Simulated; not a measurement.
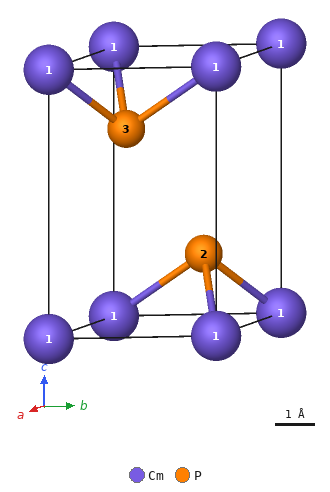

*The structure as given in the input (ball-and-stick view of the cell of the calculation, seen slightly off an axis; atoms are numbered from 1 in the order of the input).*

## Run report: CmP2, geometry relaxation (part 1 of 2)

The run: geometry relaxation of CmP2 (3 atoms in the cell). Method and program: DFT PBEsol, scalar-relativistic, plane waves, PAW, spin-polarised.

The structure was built on a prototype by a generator; it need not be a known phase. Figures and captions count atoms from 1; the log counts them from 0 in places.

What the program printed
```
Warning: checkpoint.read: spin seed differs: saved 32f29712640d…, current 5c8064bc1174…; the loaded state replaces the seed-built initial guess (but the starting_ns of a DFT+U solve that opens without the state's occupation matrices), so the run may converge into the producing seed's basin, or, where the symmetry group that follows from this deck's starting moments and starting_ns does not hold the saved magnetisation, lose that magnetisation at its first build. Where atoms have moved since the state was saved, this difference can also decide whether moments are moved with them. A self-consistent run of this deck without the state starts from its starting moments and, under a DFT+U term, its starting_ns
Cm: projections on atomic orbitals take those of the free atom [Xe 4f14 5d10] 5f7 6s2 6p6 6d1 7s2, of charge +0.00 (hamiltonian.pseudopotentials.projection_atoms); the dataset's partial waves leave at most 1.5e-4 of an orbital's norm unspanned inside its sphere
Engine: dft, aarch64-unknown-linux-gnu
Pseudopotentials: kind: paw
Pseudopotential: Cm, paw, valence charge 18, recommended cutoff 420 eV (normal), Cm.paw
Pseudopotential: P, paw, valence charge 5, recommended cutoff 420 eV (normal), P.paw
Functional definition: PBEsol
  exchange = pbesol_x
  correlation = pbesol_c
Crystal: 3 atoms, lattice volume = 121.334 Å³
Basis set: ecut = 420 eV, 2345 PW (Γ), exchange–correlation on 60×60×96 points (8 copies of the dense FFT grid, shifted against one another)
Bands: 22, of which v1, the nominal top of the filled ones, is band 14 counted from 1 (13 counted from 0)
Symmetry: 12 space group operations
Space group: P-3m1 (ITA 164), of the structure as read, at distance tolerance 5.0e-5 Å
Magnetic group: BNS 164.85 (UNI 1315), of the structure as read, at distance tolerance 5.0e-5 Å
k-points: 24 of 144
Non-local potential: Cm, projectors of the file, l = 0: 3, l = 1: 2, l = 2: 2, l = 3: 3
Non-local potential: P, projectors of the file, l = 0: 2, l = 1: 2, l = 2: 2
PAW form: soft (Blöchl's): semilocal exchange-correlation on the pseudo side does not see the compensation charge
PAW frozen core: Cm, regenerated for the run's functional, and the local potential with it (the file was generated under x = pbe(κ = 0.804, μ = 0.2195149727645171), c = pbe(β = 0.06672455060314922))
PAW frozen core: P, regenerated for the run's functional, and the local potential with it (the file was generated under x = pbe(κ = 0.804, μ = 0.2195149727645171), c = pbe(β = 0.06672455060314922))
PAW one-centre angular grid: Cm, 590 points (default); XC on 64 Gauss nodes
PAW one-centre angular grid: P, 110 points (default); XC on 64 Gauss nodes
Initial density: read from a saved state, or passed on in memory by an earlier SCF of this step, an earlier step, the calling program or the single point that the run made first
Starting moments: Σ|m| = 7.2 μB on 1 of 3 sites; this step starts from the density that it was given
Initial wavefunctions: pseudopotential atomic-orbital guess
Functional: x = pbesol(κ = 0.804, μ = 0.12345679012345678), c = pbesol(β = 0.046)
iter 1 solved again at ethr=6.07e-7 eV; its pass at ethr=3.10e-3 eV (dr2=1.70e-4 eV) is discarded
SCF iter   1: F=—  HF=-17471.331578 eV  |F-HF|=—  |Δ(HF+E_count)|=         —  Δρ=1.81e-6 (↑1.81e-6 ↓6.84e-7)  dr2=1.46e-8  dr2_m=8.24e-10  M=4.063 μB ∫|m|=9.198 μB  β_m=0.30  ethr=6.07e-7  ⟨swp⟩=3.6  Hψ=8094  notcnv=0
eigensolver tolerance schedule: the retry pair's looser diagonalisation over-reported the residual by 11651.99 of it (diagonalisation noise at an unbounded share of the residual, at the tolerance the schedule requests for it); recorded, not acted on — ethr = c·dr2/N_el stays at c = 1.0e-1
preconditioner: auto → Kerker (q_TF=auto, 2.137 Å⁻¹)  [metal: Δε(μ)=0.002 eV  Ē_g=5.086 eV  σ=0.050 eV  W_gap=0.03  n_scr=22 (ndim 8)  ℏωp=15.1 eV  f_vac=0.074  D(μ)=6.04/eV (n_scr^D=54)]
spin=Collinear: Kerker preconditioning applied to the charge; magnetization (m = ρ↑ − ρ↓) channel mixes plain (no charge-response kernel on spin).
SCF iter   2: F=—  HF=-17471.331580 eV  |F-HF|=—  |Δ(HF+E_count)|=   1.16e-6  Δρ=8.03e-7 (↑8.03e-7 ↓5.52e-7)  dr2=1.00e-8  dr2_m=1.24e-10  M=4.063 μB ∫|m|=9.198 μB  β_m=0.33  ethr=5.21e-11  ⟨swp⟩=8.0  Hψ=5149  notcnv=0
SCF iter   3: F=-17471.331580 eV  HF=-17471.331580 eV  |F-HF|=2.47e-9  |Δ(HF+E_count)|=   1.24e-9  Δρ=6.26e-7 (↑6.26e-7 ↓5.11e-7)  dr2=6.89e-9  dr2_m=9.00e-11  M=4.063 μB ∫|m|=9.198 μB  ethr=3.59e-11  ⟨swp⟩=1.3  Hψ=2328  notcnv=0
SCF 1 converged in 3 iterations: F = -17471.331580 eV  dr2 = 6.89e-9
  greatest PAW one-centre occupation: 0.994 electrons in one spin orbital (limit 2), on the Cm atom at site 0 (counted from 0), in its partial waves of l = 0
relax step   1: F+E_penalty+E_count = -17471.33157963 eV  Δ(F+E_penalty+E_count) = +0.000e0 eV  max|allowed force component| = 1.691e0 eV/Å  Δτ_max = 0.0000 Å  P = -8.780 GPa  Ω = 121.334 Å³  fix = [volume]  reactions: volume -8.780 GPa  (3 SCF iters, dr2 threshold 1.00e-7 eV, accepted)
Initial density: handed on by an earlier stage of this run
Initial wavefunctions: those handed on with the density
iter 1 solved again at ethr=4.42e-4 eV; its pass at ethr=3.10e-3 eV (dr2=1.24e-1 eV) is discarded
SCF iter   1: F=—  HF=-17471.971263 eV  |F-HF|=—  |Δ(HF+E_count)|=         —  Δρ=5.96e-3 (↑5.96e-3 ↓5.03e-3)  dr2=1.32e-1  dr2_m=2.38e-2  M=4.195 μB ∫|m|=8.956 μB  β_m=0.30  ethr=4.42e-4  ⟨swp⟩=2.0  Hψ=6642  notcnv=0
preconditioner: auto → Kerker (q_TF=auto, 2.137 Å⁻¹)  [metal: Δε(μ)=0.024 eV  Ē_g=5.205 eV  σ=0.050 eV  W_gap=0.26  n_scr=22 (ndim 8)  ℏωp=15.1 eV  f_vac=0.143  D(μ)=3.18/eV (n_scr^D=22)]
spin=Collinear: Kerker preconditioning applied to the charge; magnetization (m = ρ↑ − ρ↓) channel mixes plain (no charge-response kernel on spin).
SCF iter   2: F=—  HF=-17471.981080 eV  |F-HF|=—  |Δ(HF+E_count)|=   9.82e-3  Δρ=4.42e-3 (↑4.42e-3 ↓3.56e-3)  dr2=7.18e-2  dr2_m=1.23e-2  M=4.206 μB ∫|m|=8.945 μB  β_m=0.65  ethr=4.42e-4  ⟨swp⟩=1.8  Hψ=1227  notcnv=0
SCF iter   3: F=—  HF=-17471.994822 eV  |F-HF|=—  |Δ(HF+E_count)|=   1.37e-2  Δρ=1.26e-3 (↑1.26e-3 ↓1.13e-3)  dr2=1.64e-2  dr2_m=2.20e-4  M=4.238 μB ∫|m|=8.890 μB  β_m=0.56  ethr=2.56e-4  ⟨swp⟩=2.9  Hψ=2013  notcnv=0
SCF iter   4: F=—  HF=-17471.993238 eV  |F-HF|=—  |Δ(HF+E_count)|=   1.58e-3  Δρ=5.79e-4 (↑5.79e-4 ↓4.72e-4)  dr2=3.72e-3  dr2_m=1.23e-4  M=4.256 μB ∫|m|=8.887 μB  β_m=0.78  ethr=5.87e-5  ⟨swp⟩=2.5  Hψ=1642  notcnv=0
SCF iter   5: F=—  HF=-17471.992813 eV  |F-HF|=—  |Δ(HF+E_count)|=   4.25e-4  Δρ=2.94e-4 (↑2.94e-4 ↓2.33e-4)  dr2=7.71e-4  dr2_m=3.26e-5  M=4.281 μB ∫|m|=8.862 μB  β_m=0.89  ethr=1.33e-5  ⟨swp⟩=2.2  Hψ=1343  notcnv=0
SCF iter   6: F=—  HF=-17471.993159 eV  |F-HF|=—  |Δ(HF+E_count)|=   3.46e-4  Δρ=1.20e-4 (↑1.20e-4 ↓1.08e-4)  dr2=9.05e-5  dr2_m=6.68e-6  M=4.296 μB ∫|m|=8.853 μB  β_m=0.95  ethr=2.75e-6  ⟨swp⟩=2.0  Hψ=1313  notcnv=0
SCF iter   7: F=—  HF=-17471.993352 eV  |F-HF|=—  |Δ(HF+E_count)|=   1.93e-4  Δρ=5.00e-5 (↑5.00e-5 ↓4.32e-5)  dr2=7.28e-6  dr2_m=1.14e-6  M=4.308 μB ∫|m|=8.845 μB  β_m=0.97  ethr=3.23e-7  ⟨swp⟩=2.7  Hψ=1646  notcnv=0  defer=1
SCF iter   8: F=—  HF=-17471.993376 eV  |F-HF|=—  |Δ(HF+E_count)|=   2.44e-5  Δρ=2.95e-5 (↑2.95e-5 ↓2.75e-5)  dr2=1.69e-6  dr2_m=5.90e-7  M=4.313 μB ∫|m|=8.841 μB  β_m=0.99  ethr=2.60e-8  ⟨swp⟩=2.6  Hψ=1768  notcnv=0  defer=1
SCF iter   9: F=—  HF=-17471.993381 eV  |F-HF|=—  |Δ(HF+E_count)|=   4.58e-6  Δρ=2.44e-5 (↑2.25e-5 ↓2.44e-5)  dr2=1.11e-6  dr2_m=4.47e-7  M=4.318 μB ∫|m|=8.837 μB  β_m=0.99  ethr=6.04e-9  ⟨swp⟩=2.4  Hψ=1723  notcnv=0  defer=1
SCF iter  10: F=—  HF=-17471.993384 eV  |F-HF|=—  |Δ(HF+E_count)|=   3.02e-6  Δρ=1.89e-5 (↑1.75e-5 ↓1.89e-5)  dr2=1.03e-6  dr2_m=2.38e-7  M=4.323 μB ∫|m|=8.833 μB  β_m=1.00  ethr=3.98e-9  ⟨swp⟩=2.2  Hψ=1610  notcnv=0  defer=1
SCF iter  11: F=-17471.993387 eV  HF=-17471.993387 eV  |F-HF|=1.96e-7  |Δ(HF+E_count)|=   3.06e-6  Δρ=9.82e-6 (↑9.82e-6 ↓9.27e-6)  dr2=1.55e-7  dr2_m=8.26e-8  M=4.330 μB ∫|m|=8.827 μB  ethr=1.07e-9  ⟨swp⟩=5.1  Hψ=5428  notcnv=0
SCF 2 converged in 11 iterations: F = -17471.993387 eV  dr2 = 1.55e-7
[... from here on the iterations of each SCF are left out, up to the last one ...]
relax step   2: F+E_penalty+E_count = -17471.99338705 eV  Δ(F+E_penalty+E_count) = -6.618e-1 eV  max|allowed force component| = 1.616e0 eV/Å  Δτ_max = 0.1950 Å  P = -7.756 GPa  Ω = 121.334 Å³  energy of the carried Pulay correction = -4.856e-18 eV  fix = [volume]  reactions: volume -7.756 GPa  (11 SCF iters, dr2 threshold 3.00e-7 eV, accepted)
preconditioner: auto → none  [metal: Δε(μ)=0.011 eV  Ē_g=5.332 eV  σ=0.050 eV  W_gap=0.12  n_scr=22 (ndim 8)  ℏωp=15.1 eV  f_vac=0.204  D(μ)=3.98/eV (n_scr^D=34)]
iteration 31: the SCF's residuals had fallen too slowly under its mixing. It goes on by minimising its free energy, and can end on another state than longer mixing would; under `scf.algorithm: density_mixing` no SCF does so, but by `scf.convergence.dm_fallback`
SCF 3 converged in 37 iterations: F = -17472.589079 eV  dr2 = 5.50e-8
relax step   3: F+E_penalty+E_count = -17472.58907884 eV  Δ(F+E_penalty+E_count) = -5.957e-1 eV  max|allowed force component| = 1.372e0 eV/Å  Δτ_max = 0.1967 Å  P = -6.773 GPa  Ω = 121.334 Å³  energy of the carried Pulay correction = +5.439e-16 eV  fix = [volume]  reactions: volume -6.773 GPa  (37 SCF iters, dr2 threshold 3.00e-7 eV, accepted)
Basis set: ecut = 420 eV, 2347 PW (Γ), exchange–correlation on 60×60×96 points (8 copies of the dense FFT grid, shifted against one another)
preconditioner: auto → none  [metal: Δε(μ)=0.039 eV  Ē_g=7.462 eV  σ=0.050 eV  W_gap=0.37  n_scr=22 (ndim 8)  ℏωp=16.2 eV  f_vac=0.252  D(μ)=2.05/eV (n_scr^D=10)]
SCF 4 converged in 8 iterations: F = -17473.055053 eV  dr2 = 1.91e-7
relax step   4: F+E_penalty+E_count = -17473.05505311 eV  Δ(F+E_penalty+E_count) = -4.660e-1 eV  max|allowed force component| = 8.992e-1 eV/Å  Δτ_max = 0.1941 Å  P = -4.857 GPa  Ω = 121.334 Å³  energy of the carried Pulay correction = -4.856e-18 eV  fix = [volume]  reactions: volume -4.857 GPa  (8 SCF iters, dr2 threshold 3.00e-7 eV, accepted)
Basis set: ecut = 420 eV, 2371 PW (Γ), exchange–correlation on 60×60×96 points (8 copies of the dense FFT grid, shifted against one another)
preconditioner: auto → none  [metal: Δε(μ)=0.036 eV  Ē_g=7.617 eV  σ=0.050 eV  W_gap=0.37  n_scr=22 (ndim 8)  ℏωp=16.2 eV  f_vac=0.302  D(μ)=2.27/eV (n_scr^D=10)]
SCF 5 converged in 8 iterations: F = -17473.333829 eV  dr2 = 5.20e-8
relax step   5: F+E_penalty+E_count = -17473.33382874 eV  Δ(F+E_penalty+E_count) = -2.788e-1 eV  max|allowed force component| = 2.291e-1 eV/Å  Δτ_max = 0.1980 Å  P = -2.278 GPa  Ω = 121.334 Å³  energy of the carried Pulay correction = +5.827e-17 eV  fix = [volume]  reactions: volume -2.278 GPa  (8 SCF iters, dr2 threshold 3.00e-7 eV, accepted)
preconditioner: auto → Resta (q_TF=auto, 2.137 Å⁻¹)  ε∞=4.3  [insulator: Δε(μ)=0.068 eV  Ē_g=9.529 eV  σ=0.050 eV  W_gap=0.61  n_scr=22 (ndim 8)  ℏωp=17.2 eV  f_vac=0.334  D(μ)=2.80/eV (n_scr^D=22)  ε∞_Penn≈4.3]
spin=Collinear: Resta preconditioning applied to the charge; magnetization (m = ρ↑ − ρ↓) channel mixes plain (no charge-response kernel on spin).
SCF 6 converged in 8 iterations: F = -17473.379375 eV  dr2 = 1.30e-7
relax step   6: F+E_penalty+E_count = -17473.37937462 eV  Δ(F+E_penalty+E_count) = -4.555e-2 eV  max|allowed force component| = 1.890e-1 eV/Å  Δτ_max = 0.0935 Å  P = -0.289 GPa  Ω = 121.334 Å³  energy of the carried Pulay correction = +9.712e-18 eV  fix = [volume]  reactions: volume -0.289 GPa  (8 SCF iters, dr2 threshold 3.00e-7 eV, accepted)
preconditioner: auto → Resta (q_TF=auto, 2.137 Å⁻¹)  ε∞=4.3  [insulator: Δε(μ)=0.083 eV  Ē_g=9.496 eV  σ=0.050 eV  W_gap=0.71  n_scr=22 (ndim 8)  ℏωp=17.2 eV  f_vac=0.330  D(μ)=1.80/eV (n_scr^D=4)  ε∞_Penn≈4.3]
spin=Collinear: Resta preconditioning applied to the charge; magnetization (m = ρ↑ − ρ↓) channel mixes plain (no charge-response kernel on spin).
SCF 7 converged in 7 iterations: F = -17473.394152 eV  dr2 = 2.58e-8
relax step   7: F+E_penalty+E_count = -17473.39415225 eV  Δ(F+E_penalty+E_count) = -1.478e-2 eV  max|allowed force component| = 8.934e-2 eV/Å  Δτ_max = 0.0266 Å  P = -0.424 GPa  Ω = 121.334 Å³  energy of the carried Pulay correction = -4.856e-18 eV  fix = [volume]  reactions: volume -0.424 GPa  (7 SCF iters, dr2 threshold 3.00e-7 eV, accepted)
Basis set: ecut = 420 eV, 2337 PW (Γ), exchange–correlation on 60×60×96 points (8 copies of the dense FFT grid, shifted against one another)
preconditioner: auto → LDOS  [metal: Δε(μ)=0.049 eV  Ē_g=9.517 eV  σ=0.050 eV  W_gap=0.44  n_scr=22 (ndim 8)  ℏωp=17.2 eV  f_vac=0.333  D(μ)=1.57/eV (n_scr^D=2)]
spin=Collinear: LDOS preconditioning applied to the charge; magnetization (m = ρ↑ − ρ↓) channel mixes plain (no charge-response kernel on spin).
SCF 8 converged in 7 iterations: F = -17473.405231 eV  dr2 = 4.61e-9
relax step   8: F+E_penalty+E_count = -17473.40523053 eV  Δ(F+E_penalty+E_count) = -1.108e-2 eV  max|allowed force component| = 7.371e-3 eV/Å  Δτ_max = 0.0258 Å  P = -0.283 GPa  Ω = 121.334 Å³  energy of the carried Pulay correction = -4.856e-18 eV  fix = [volume]  reactions: volume -0.283 GPa  (7 SCF iters, dr2 threshold 3.00e-7 eV, accepted)
Basis set: ecut = 420 eV, 2337 PW (Γ), exchange–correlation on 60×60×108 points (8 copies of the dense FFT grid, shifted against one another)
Initial wavefunctions: pseudopotential atomic-orbital guess (no wavefunctions were taken with the density)
iter 1 solved again at ethr=2.33e-7 eV; its pass at ethr=3.10e-3 eV (dr2=6.52e-5 eV) is discarded
SCF iter   1: F=—  HF=-17473.408736 eV  |F-HF|=—  |Δ(HF+E_count)|=         —  Δρ=1.16e-4 (↑8.23e-5 ↓1.16e-4)  dr2=6.52e-6  dr2_m=1.34e-6  M=5.495 μB ∫|m|=6.947 μB  β_m=0.30  ethr=2.33e-7  ⟨swp⟩=4.1  Hψ=9476  notcnv=0
preconditioner: auto → LDOS  [metal: Δε(μ)=0.041 eV  Ē_g=9.513 eV  σ=0.050 eV  W_gap=0.39  n_scr=22 (ndim 8)  ℏωp=17.2 eV  f_vac=0.332  D(μ)=1.71/eV (n_scr^D=2)]
spin=Collinear: LDOS preconditioning applied to the charge; magnetization (m = ρ↑ − ρ↓) channel mixes plain (no charge-response kernel on spin).
SCF iter   2: F=—  HF=-17473.408748 eV  |F-HF|=—  |Δ(HF+E_count)|=   1.21e-5  Δρ=9.35e-5 (↑9.26e-5 ↓9.35e-5)  dr2=2.26e-5  dr2_m=9.56e-7  M=5.495 μB ∫|m|=6.948 μB  β_m=0.61  ethr=2.33e-8  ⟨swp⟩=2.1  Hψ=1700  notcnv=0
SCF iter   3: F=—  HF=-17473.408760 eV  |F-HF|=—  |Δ(HF+E_count)|=   1.24e-5  Δρ=9.23e-5 (↑9.23e-5 ↓7.60e-5)  dr2=4.00e-5  dr2_m=3.31e-7  M=5.495 μB ∫|m|=6.948 μB  β_m=0.81  ethr=2.33e-8  ⟨swp⟩=2.5  Hψ=1724  notcnv=0
SCF iter   4: F=—  HF=-17473.408759 eV  |F-HF|=—  |Δ(HF+E_count)|=   1.08e-6  Δρ=1.71e-5 (↑1.71e-5 ↓1.15e-5)  dr2=1.07e-6  dr2_m=1.19e-8  M=5.495 μB ∫|m|=6.947 μB  β_m=0.74  ethr=2.33e-8  ⟨swp⟩=2.0  Hψ=1592  notcnv=0
SCF iter   5: F=—  HF=-17473.408760 eV  |F-HF|=—  |Δ(HF+E_count)|=   6.59e-7  Δρ=2.13e-6 (↑2.13e-6 ↓1.59e-6)  dr2=2.42e-8  dr2_m=7.73e-10  M=5.495 μB ∫|m|=6.947 μB  β_m=0.68  ethr=3.81e-9  ⟨swp⟩=2.6  Hψ=1722  notcnv=0
SCF iter   6: F=-17473.408761 eV  HF=-17473.408761 eV  |F-HF|=1.19e-9  |Δ(HF+E_count)|=   9.65e-7  Δρ=6.73e-7 (↑6.73e-7 ↓6.19e-7)  dr2=8.76e-10  dr2_m=1.93e-10  M=5.495 μB ∫|m|=6.947 μB  ethr=6.86e-12  ⟨swp⟩=5.2  Hψ=5318  notcnv=0
SCF 9 converged in 6 iterations: F = -17473.408761 eV  dr2 = 8.76e-10
relax step   9: F+E_penalty+E_count = -17473.40876057 eV  Δ(F+E_penalty+E_count) = -3.530e-3 eV  max|allowed force component| = 7.210e-3 eV/Å  Δτ_max = 0.0000 Å  P = -0.228 GPa  Ω = 121.334 Å³  fix = [volume]  reactions: volume -0.228 GPa  stress off target by 2.14e-1 GPa on what of the cell is left free  SCF on the basis re-selected at this cell (its energy is not comparable with the rows above)  (6 SCF iters)
```

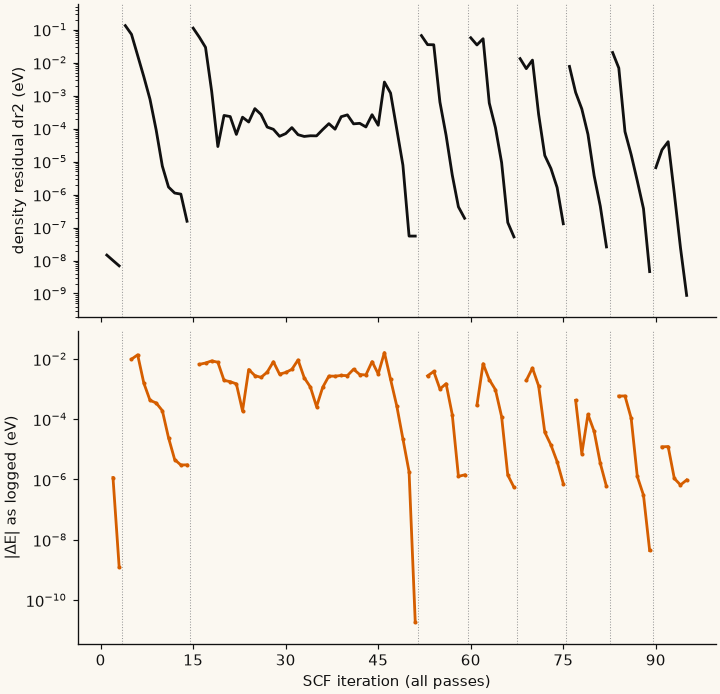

*Convergence of the self-consistent field: density residual dr2 and size of the energy change against the SCF iteration. The dotted lines part the SCF passes of the relaxation: geometry steps, rejected trials and re-solves on a re-selected basis.*

The 9 passes take 3 to 37 iterations each, 95 in all.

Time and hardware: a run of the PBEsol fixed-volume relaxation behind this (3 atoms in its input) needed 19 s of wall time on 4 threads (processor not recorded). The program was a development build.
